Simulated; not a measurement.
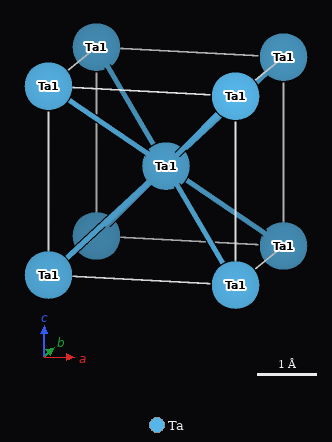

The starting structure (ball-and-stick view of the cell 2 times as large as that of the calculation, set on its symmetry axes, seen slightly off an axis; atoms are numbered from 1 in the order of the input). An atom can appear more than once, as a periodic image.

## Run report: Ta, geometry relaxation

System: Ta (Im-3m, 1 atom in the cell).
Method: DFT, r2SCAN, PAW with the program's default frozen-core files, scalar-relativistic, no spin polarisation.

The structure was built on a prototype by a generator; it need not be a known phase. It belongs to a series of runs on one base structure; here: bulk cell relaxed. Figures and captions count atoms from 1; the log counts them from 0 in places.

Input
```yaml
crystal:
  lattice:
    - [-1.6515748661, 1.6515748661, 1.6515748661]
    - [1.6515748661, -1.6515748661, 1.6515748661]
    - [1.6515748661, 1.6515748661, -1.6515748661]
  atoms:
    - { symbol: Ta, position: [0.0, 0.0, 0.0] }
kpoints:
  mp_grid: { grid: [18, 18, 18] }
scf:
  occupations: { method: fermi_dirac, width: 0.08 }
hamiltonian:
  xc: r2scan
  pseudopotentials: { kind: paw }
output:
  forces: true
  stress: true
relax:
  f_tol: 0.005
  max_steps: 40
  cell: {}
```

Run as:
```bash
dft run input.yaml --threads 2 --pin off --max-ram 4096MiB --backend cpu --events-out ev --progress --plain --runs-dir out
```

What the program printed
```
Engine: dft, x86_64-unknown-linux-gnu
Pseudopotentials: kind: paw
Pseudopotential: Ta, paw, valence charge 13, recommended cutoff 500 eV (meta_gga), Ta.paw
Functional definition: r2SCAN
  parameter k0 = 0.174
  parameter k1 = 0.065
  parameter a1 = 4.9479
  exchange = r2scan_x(k0 = k0, k1 = k1, a1 = a1)
  correlation = r2scan_c
Crystal: 1 atoms, lattice volume = 18.020 Å³
Basis set: ecut = 500 eV, 459 PW (Γ), exchange–correlation on 96×96×96 points (64 copies of the dense FFT grid, shifted against one another)
Bands: 11, of which v1, the nominal top of the filled ones, is band 7 counted from 1 (6 counted from 0)
Symmetry: 48 space group operations
Space group: Im-3m (ITA 229), of the structure as read, at distance tolerance 2.6e-5 Å
k-points: 195 of 5832
Non-local potential: Ta, projectors of the file, l = 0: 3, l = 1: 2, l = 2: 2, l = 3: 1
PAW form: soft (Blöchl's): semilocal exchange-correlation on the pseudo side does not see the compensation charge
PAW frozen core: Ta, regenerated for the run's functional (the file was generated under x = pbe(κ = 0.804, μ = 0.2195149727645171), c = pbe(β = 0.06672455060314922))
PAW one-centre angular grid: Ta, 590 points (default); XC on 160 Gauss nodes
Initial density: superposition of atomic densities (neutral atoms: chi_scale 0, normalization atom), corrected by the library's trained network
Initial wavefunctions: pseudopotential atomic-orbital guess
Functional: x = r2scan, c = r2scan; τ floored in thin density (d = 2e-4 eV/Å³)
SCF iter   1: F=—  HF=-9944.313722 eV  |F-HF|=—  |Δ(HF+E_count)|=         —  Δρ=6.11e-3  dr2=1.68e-3  dr2_τ=1.54e-2  ethr=1.77e-3  ⟨swp⟩=5.7  Hψ=13013  notcnv=0
preconditioner: auto → none  [metal: Δε(μ)=0.019 eV  Ē_g=8.753 eV  σ=0.080 eV  W_gap=0.06  n_scr=0 (ndim 8)  ℏωp=19.6 eV  f_vac=0.000  D(μ)=1.22/eV (n_scr^D=12)]
SCF iter   2: F=—  HF=-9944.331054 eV  |F-HF|=—  |Δ(HF+E_count)|=   1.73e-2  Δρ=3.53e-3  dr2=6.56e-4  dr2_τ=2.31e-4  ethr=1.30e-5  ⟨swp⟩=2.0  Hψ=5647  notcnv=0  defer=14
SCF iter   3: F=—  HF=-9944.331841 eV  |F-HF|=—  |Δ(HF+E_count)|=   7.87e-4  Δρ=3.53e-4  dr2=1.76e-5  dr2_τ=1.32e-5  ethr=5.04e-6  ⟨swp⟩=2.0  Hψ=3066  notcnv=0  defer=14
SCF iter   4: F=—  HF=-9944.331837 eV  |F-HF|=—  |Δ(HF+E_count)|=   3.23e-6  Δρ=1.47e-4  dr2=1.62e-6  dr2_τ=9.17e-7  ethr=1.35e-7  ⟨swp⟩=2.5  Hψ=3319  notcnv=0  defer=14
SCF iter   5: F=—  HF=-9944.331838 eV  |F-HF|=—  |Δ(HF+E_count)|=   7.58e-7  Δρ=8.45e-5  dr2=5.17e-7  dr2_τ=2.17e-7  ethr=1.25e-8  ⟨swp⟩=1.0  Hψ=2131  notcnv=0  defer=14
SCF iter   6: F=-9944.331838 eV  HF=-9944.331838 eV  |F-HF|=7.36e-9  |Δ(HF+E_count)|=   2.30e-7  Δρ=1.30e-5  dr2=1.43e-8  dr2_τ=8.07e-9  ethr=7.69e-10  ⟨swp⟩=2.9  Hψ=8049  notcnv=0
SCF 1 converged in 6 iterations: F = -9944.331838 eV  dr2 = 1.43e-8
  greatest PAW one-centre occupation: 0.998 electrons in one spin orbital (limit 2), on the Ta atom at site 0 (counted from 0), in its partial waves of l = 0
relax step   1: F+E_penalty+E_count = -9944.33183837 eV  Δ(F+E_penalty+E_count) = +0.000e0 eV  max|allowed force component| = 0.000e0 eV/Å  Δτ_max = 0.0000 Å  P = +0.401 GPa  Ω = 18.020 Å³  (6 SCF iters, dr2 threshold 1.00e-7 eV, accepted)
Crystal: 1 atoms, lattice volume = 18.163 Å³
Initial density: handed on by an earlier stage of this run
Initial wavefunctions: those handed on with the density
iter 1 solved again at ethr=2.76e-7 eV; its pass at ethr=3.10e-3 eV (dr2=3.59e-5 eV) is discarded
SCF iter   1: F=—  HF=-9944.330344 eV  |F-HF|=—  |Δ(HF+E_count)|=         —  Δρ=4.18e-4  dr2=2.82e-5  dr2_τ=7.38e-4  ethr=2.76e-7  ⟨swp⟩=2.3  Hψ=14829  notcnv=0
preconditioner: auto → none  [metal: Δε(μ)=0.044 eV  Ē_g=8.684 eV  σ=0.080 eV  W_gap=0.14  n_scr=0 (ndim 8)  ℏωp=19.5 eV  f_vac=0.000  D(μ)=1.24/eV (n_scr^D=12)]
SCF iter   2: F=—  HF=-9944.331428 eV  |F-HF|=—  |Δ(HF+E_count)|=   1.08e-3  Δρ=1.34e-4  dr2=1.04e-6  dr2_τ=9.36e-7  ethr=2.17e-7  ⟨swp⟩=2.0  Hψ=3448  notcnv=0
SCF iter   3: F=—  HF=-9944.331433 eV  |F-HF|=—  |Δ(HF+E_count)|=   4.07e-6  Δρ=7.65e-5  dr2=3.29e-7  dr2_τ=9.86e-8  ethr=7.69e-10  ⟨swp⟩=5.0  Hψ=7042  notcnv=0
SCF iter   4: F=-9944.331434 eV  HF=-9944.331434 eV  |F-HF|=5.95e-10  |Δ(HF+E_count)|=   1.05e-6  Δρ=2.66e-6  dr2=5.52e-10  dr2_τ=1.32e-9  ethr=7.69e-10  ⟨swp⟩=3.0  Hψ=7905  notcnv=0
SCF 2 converged in 4 iterations: F = -9944.331434 eV  dr2 = 5.52e-10
relax step   2: F+E_penalty+E_count = -9944.33143358 eV  Δ(F+E_penalty+E_count) = +4.048e-4 eV  max|allowed force component| = 0.000e0 eV/Å  Δτ_max = 0.0000 Å  P = -1.176 GPa  Ω = 18.163 Å³  energy of the carried Pulay correction = -5.404e-5 eV  (4 SCF iters, dr2 threshold 1.00e-7 eV, rejected (line search))
Crystal: 1 atoms, lattice volume = 18.056 Å³
iter 1 solved again at ethr=1.50e-7 eV; its pass at ethr=3.10e-3 eV (dr2=1.95e-5 eV) is discarded
SCF iter   1: F=—  HF=-9944.331269 eV  |F-HF|=—  |Δ(HF+E_count)|=         —  Δρ=3.07e-4  dr2=1.53e-5  dr2_τ=4.09e-4  ethr=1.50e-7  ⟨swp⟩=2.2  Hψ=14792  notcnv=0
preconditioner: auto → none  [metal: Δε(μ)=0.032 eV  Ē_g=8.738 eV  σ=0.080 eV  W_gap=0.10  n_scr=0 (ndim 8)  ℏωp=19.5 eV  f_vac=0.000  D(μ)=1.23/eV (n_scr^D=12)]
SCF iter   2: F=—  HF=-9944.331866 eV  |F-HF|=—  |Δ(HF+E_count)|=   5.98e-4  Δρ=1.01e-4  dr2=5.96e-7  dr2_τ=5.47e-7  ethr=1.17e-7  ⟨swp⟩=2.0  Hψ=3452  notcnv=0
SCF iter   3: F=—  HF=-9944.331869 eV  |F-HF|=—  |Δ(HF+E_count)|=   2.55e-6  Δρ=5.82e-5  dr2=1.93e-7  dr2_τ=5.55e-8  ethr=4.58e-9  ⟨swp⟩=2.7  Hψ=3329  notcnv=0
SCF iter   4: F=—  HF=-9944.331869 eV  |F-HF|=—  |Δ(HF+E_count)|=   6.13e-7  Δρ=1.53e-6  dr2=1.76e-10  dr2_τ=4.64e-10  ethr=1.48e-9  ⟨swp⟩=2.0  Hψ=3206  notcnv=0
SCF iter   5: F=—  HF=-9944.331869 eV  |F-HF|=—  |Δ(HF+E_count)|=  5.15e-10  Δρ=5.44e-7  dr2=4.03e-11  dr2_τ=9.98e-12  ethr=1.00e-12  ⟨swp⟩=6.4  Hψ=8728  notcnv=0
SCF iter   6: F=-9944.331869 eV  HF=-9944.331869 eV  |F-HF|=5.46e-12  |Δ(HF+E_count)|=  1.46e-11  Δρ=2.02e-7  dr2=3.45e-12  dr2_τ=6.03e-13  ethr=1.00e-12  ⟨swp⟩=5.6  Hψ=7965  notcnv=0
SCF 3 converged in 6 iterations: F = -9944.331869 eV  dr2 = 3.45e-12
relax step   3: F+E_penalty+E_count = -9944.33186934 eV  Δ(F+E_penalty+E_count) = -3.098e-5 eV  max|allowed force component| = 0.000e0 eV/Å  Δτ_max = 0.0000 Å  P = -0.004 GPa  Ω = 18.056 Å³  energy of the carried Pulay correction = -1.370e-5 eV  (6 SCF iters, accepted)
Initial wavefunctions: pseudopotential atomic-orbital guess (no wavefunctions were taken with the density)
iter 1 solved again at ethr=2.31e-8 eV; its pass at ethr=3.10e-3 eV (dr2=3.00e-6 eV) is discarded
SCF iter   1: F=—  HF=-9944.331882 eV  |F-HF|=—  |Δ(HF+E_count)|=         —  Δρ=4.86e-6  dr2=4.67e-10  dr2_τ=4.98e-9  ethr=2.31e-8  ⟨swp⟩=3.4  Hψ=19280  notcnv=0
preconditioner: auto → none  [metal: Δε(μ)=0.038 eV  Ē_g=8.736 eV  σ=0.080 eV  W_gap=0.12  n_scr=0 (ndim 8)  ℏωp=19.5 eV  f_vac=0.000  D(μ)=1.23/eV (n_scr^D=12)]
SCF iter   2: F=—  HF=-9944.331883 eV  |F-HF|=—  |Δ(HF+E_count)|=   9.05e-7  Δρ=2.44e-6  dr2=1.14e-10  dr2_τ=1.61e-10  ethr=3.59e-12  ⟨swp⟩=2.6  Hψ=3630  notcnv=0
SCF iter   3: F=-9944.331883 eV  HF=-9944.331883 eV  |F-HF|=7.28e-12  |Δ(HF+E_count)|=  1.42e-10  Δρ=6.46e-8  dr2=2.20e-13  dr2_τ=5.48e-13  ethr=1.00e-12  ⟨swp⟩=4.0  Hψ=9172  notcnv=0
SCF 4 converged in 3 iterations: F = -9944.331883 eV  dr2 = 2.20e-13
relax step   4: F+E_penalty+E_count = -9944.33188272 eV  Δ(F+E_penalty+E_count) = -1.337e-5 eV  max|allowed force component| = 0.000e0 eV/Å  Δτ_max = 0.0000 Å  P = -0.003 GPa  Ω = 18.056 Å³  stress off target by 3.21e-3 GPa  SCF on the basis re-selected at this cell (its energy is not comparable with the rows above)  (3 SCF iters)
```

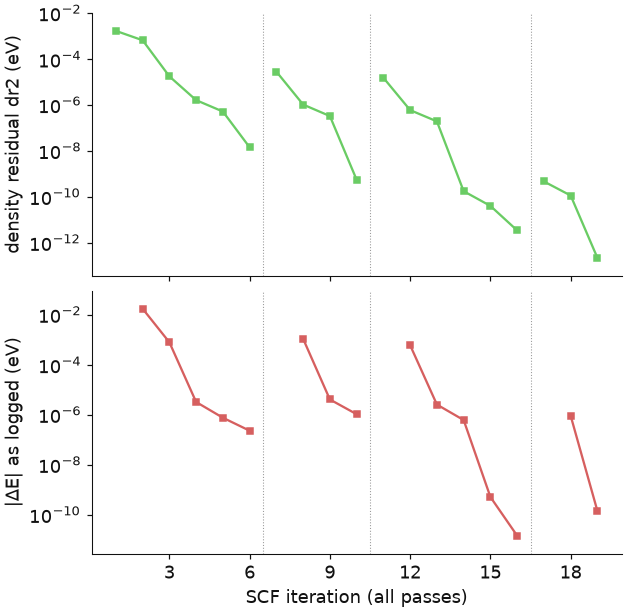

Convergence of the self-consistent field: density residual dr2 and size of the energy change against the SCF iteration. The dotted lines part the SCF passes of the relaxation: geometry steps, rejected trials and re-solves on a re-selected basis. The passes take 6, 4, 6 and 3 iterations.

```
basis re-selected at this cell: Δ(F+E_penalty+E_count) = -1.337e-5 eV, ΔP = +0.000 GPa vs the last step (what re-selecting the basis moved, of the pressure what is left beyond the Pulay correction that the steps carried, after the strain that the cell walked since its last selection, with what the two solves' SCF thresholds leave and, on support functions, any second-order correction that the steps lacked; it is no measure of the basis error at this ecutwfc). This SCF's stress stands 3.21e-3 GPa from its target on what of the cell is left free (relax.cell.stress_tol is 5.00e-2 GPa) and its largest allowed force component is 0.00e0 eV/Å (relax.f_tol is 5.00e-3 eV/Å): within both
SCF converged after 3 iterations
Free energy (F): -9944.331883 eV
Harris-Foulkes:  -9944.331883 eV  (|F-HF|=7.28e-12)
Internal energy: -9944.305663 eV  (E = F + TS)
E sigma→0 (E₀):  -9944.318773 eV
Entropy (-TS):   -0.026220 eV (-26.220 meV/atom)
Fermi energy:    18.437087 eV
--- Per-component energies (eV) ---
  E_band       = -117.146583
  E_kinetic    = 366.930282
  E_local      = -549.032218  (includes V_loc(G=0)·N_el)
  E_nonlocal   = 14.986023
  E_hartree    = 190.638981
  E_xc         = -204.395763
  E_vxc        = -222.045416  (∫ρ·V_xc dr)
  E_paw        = -8422.999696  (= ΣΔE_a)
  E_vpaw       = -120.483626  (= ΣTr[D̂ρ^β])
  E_aug_tail   = 0.000085  (compensation charges beyond the density's cutoff)
  E_vtau       = 11.220314  (kinetic-family band-sum trace: ∫τ·v_τ [+ j·A + Jᵃ·Aᵃ] dr)
  E_ewald      = -1339.677077
  E_core_change = -0.756280  (= ΣΔE_core)
  E_smearing   = -0.026220  (= −TS)
  E_closure    = 0.000000  (closes the sum)
  Σ components = -9944.331883   (vs F -9944.331883, Δ=0.00e0)
--- Forces (eV/Å), atoms counted from 1 ---
  atom   1  Ta    -0.00000000     0.00000000     0.00000000
  max |Σ_I F_I| component: 4.11e-33 eV/Å
--- Stress (GPa, compression-positive) ---
       -0.003206       0.000000       0.000000
        0.000000      -0.003206       0.000000
        0.000000      -0.000000      -0.003206
  P = ⅓ Tr σ = -0.0032 GPa (-0.032 kbar)
--- Relaxed structure (3 steps of the walk, 2 accepted, 1 SCFs on fresh bases) ---
  F+E_penalty+E_count = -9944.33188272 eV   max|allowed force component| = 0.000e0 eV/Å   (the final SCF, on the basis selected at the relaxed cell)
  cell:  # Å, volume = 18.0561 Å³
    - [-1.6526782146349264, 1.6526782146349264, 1.6526782146349264]
    - [1.6526782146349264, -1.6526782146349264, 1.6526782146349264]
    - [1.6526782146349264, 1.6526782146349264, -1.6526782146349264]
  atoms:
    - { symbol: Ta, position: [0.0, 0.0, 0.0] }
```

Trajectory as extended XYZ (Å, eV, eV/Å), 4 frames, from step=1 to step=4
```
1
Lattice="-1.6516 1.6516 1.6516 1.6516 -1.6516 1.6516 1.6516 1.6516 -1.6516" Properties=species:S:1:pos:R:3:forces:R:3 step=1 energy=-9944.33184 pressure_GPa=0.40
Ta    0.0000    0.0000    0.0000    0.0000   0.0000   0.0000
1
Lattice="-1.6559 1.6559 1.6559 1.6559 -1.6559 1.6559 1.6559 1.6559 -1.6559" Properties=species:S:1:pos:R:3:forces:R:3 step=2 energy=-9944.33143 pressure_GPa=-1.18 accepted=F
Ta    0.0000    0.0000    0.0000    0.0000   0.0000   0.0000
1
Lattice="-1.6527 1.6527 1.6527 1.6527 -1.6527 1.6527 1.6527 1.6527 -1.6527" Properties=species:S:1:pos:R:3:forces:R:3 step=3 energy=-9944.33187 pressure_GPa=-0.00
Ta    0.0000    0.0000    0.0000    0.0000   0.0000   0.0000
1
Lattice="-1.6527 1.6527 1.6527 1.6527 -1.6527 1.6527 1.6527 1.6527 -1.6527" Properties=species:S:1:pos:R:3:forces:R:3 step=4 energy=-9944.33188 pressure_GPa=-0.00
Ta    0.0000    0.0000    0.0000    0.0000   0.0000   0.0000
```

Summary

```json
{"quantity": "outcome", "value": "converged"}
{"quantity": "space group (tolerance 0.01 Å)", "value": "Im-3m (229)"}
{"quantity": "electrons treated", "value": "13"}
{"quantity": "free energy", "value": "−9944.3319 eV"}
{"quantity": "Fermi energy", "value": "18.437 eV"}
{"quantity": "pressure", "value": "0.00 GPa"}
{"quantity": "final volume", "value": "18.06 Å³"}
{"quantity": "largest force (length of the vector) at the end", "value": "under 0.001 eV/Å"}
{"quantity": "final cell", "value": "a = 2.863 Å, b = 2.863 Å, c = 2.863 Å, α = 109.47°, β = 109.47°, γ = 109.47°"}
{"quantity": "hardware", "value": "2 threads of Intel Xeon (Granite Rapids), 64 GiB of memory available, shared host"}
{"quantity": "wall time", "value": "4.4 s (CPU time 8.2 s)"}
{"quantity": "peak memory", "value": "0.46 GiB"}
```

Spin–orbit coupling is left out, which matters for Ta.
